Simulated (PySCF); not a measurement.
System: C₅H₃N ((Z)-pent-2-en-4-ynenitrile), SMILES C#C/C=C\C#N.

Simulated rotational absorption lines between 6 and 18 GHz at 3 K: rigid rotor with the equilibrium constants and dipole of one optimised conformer (PBE0-D3(BJ)/def2-SVP, PySCF 2.14.0), commonest isotopes; no centrifugal distortion, hyperfine structure, internal rotation or nuclear-spin weights; lines within 1 MHz of each other are summed. Lines of different type are drawn apart.

Question: What are the rotational constants, and what kind of rotor is it?

Answer: Rotational constants A, B, C = 7.295, 2.575, 1.903 GHz; Ray's κ = −0.75, an asymmetric top on the prolate side.

Question: Which dipole components drive the lines?

Answer:
|μa|, |μb|, |μc| = 2.58, 2.57, 0.00 D; a-type lines carry 51 % of the intensity in this range.

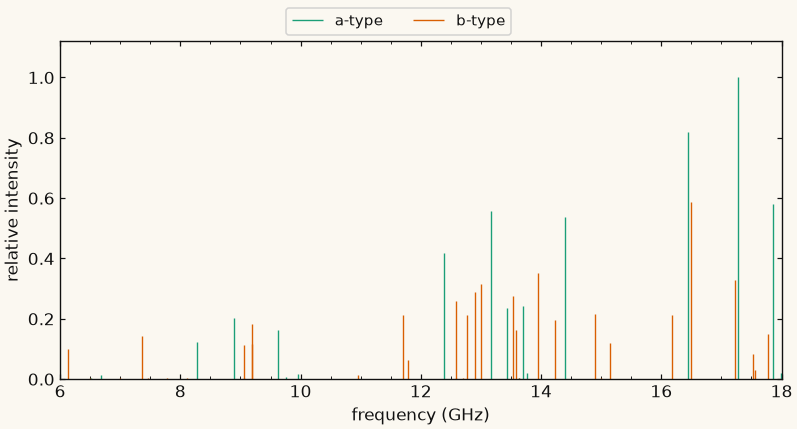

Known limits of this run: coarse grid, loose stop and no frequency check, small forces are noise and the end may be a saddle.

Cost: the PBE0-D3(BJ)/def2-SVP geometry optimisation behind this (9 atoms in its input) took 26 s (wall time) on one thread of Arm Neoverse V2, with a peak memory of 0.39 GiB. The host was shared with other jobs.
